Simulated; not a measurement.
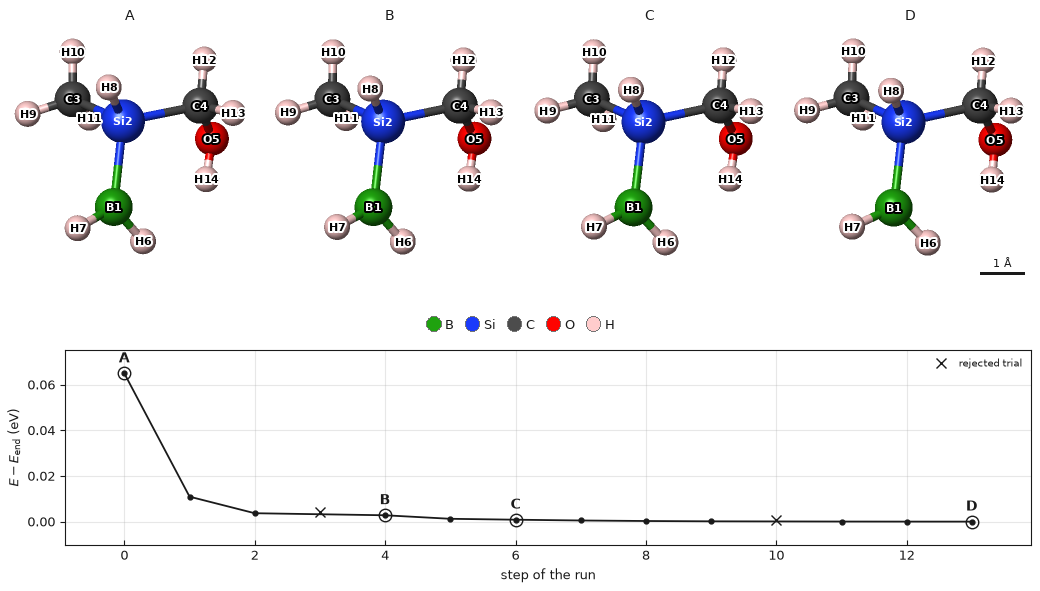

Frames of a relaxation of C₂H₉BOSi, marked on the history of the run. The picture is a ball-and-stick view, seen at a tilt.

The start comes from PBE-D4/def2-SVP.

Computed with RKS PBE0-D4/def2-TZVP. Settings: force threshold 0.005 eV/Å; at most 150 steps.

> Describe the path.

The largest move after the best rigid fit is that of H7, 0.25 Å. By element the largest moves are H 0.25 Å, O 0.09 Å, Si 0.06 Å, C 0.05 Å, B 0.04 Å. Among the contacts that change: Si2–C4 1.924 → 1.898 Å, Si2–C3 1.907 → 1.882 Å, B1–H6 1.224 → 1.201 Å, C4–H13 1.118 → 1.099 Å. Bond angles that change, for instance: B1–Si2–H8 112.8° → 109.9°, C3–Si2–C4 106.7° → 109.3°, Si2–B1–H7 123.1° → 121.1°. Over 11 accepted moves (13 points after the start) the energy falls by 0.065 eV. Largest force component: 0.65 eV/Å at the start, 0.0026 eV/Å at the end. The line search rejected the trial steps at points 3, 10 of the run, counted from 0. From step 0 to 4: H11 moves most (0.08 Å), energy −0.062 eV. From step 4 to 6: H7 moves most (0.12 Å), energy −0.002 eV. From step 6 to 13: H6 moves most (0.10 Å), energy −0.001 eV.

```tsv
step	E − E(0), eV	largest force component, eV/Å	note
0	0.0000	0.6525	
1	-0.0540	0.1944	
2	-0.0612	0.0374	
3	-0.0609	0.0948	rejected
4	-0.0621	0.0113	
5	-0.0637	0.0395	
6	-0.0641	0.0228	
7	-0.0644	0.0189	
8	-0.0646	0.0278	
9	-0.0648	0.0286	
10	-0.0641	0.1088	rejected
11	-0.0649	0.0221	
12	-0.0649	0.0126	
13	-0.0649	0.0026
```

Run time: the PBE0-D4/def2-TZVP relaxation behind this (14 atoms in its input) took 37 s of wall time on 4 threads of AMD EPYC 9B14. The command was `dft run in.yaml --threads 4 --pin off --events-out ev --progress --plain --max-ram 10444MiB`. The host was shared, so the time is rough. The program was a development build.
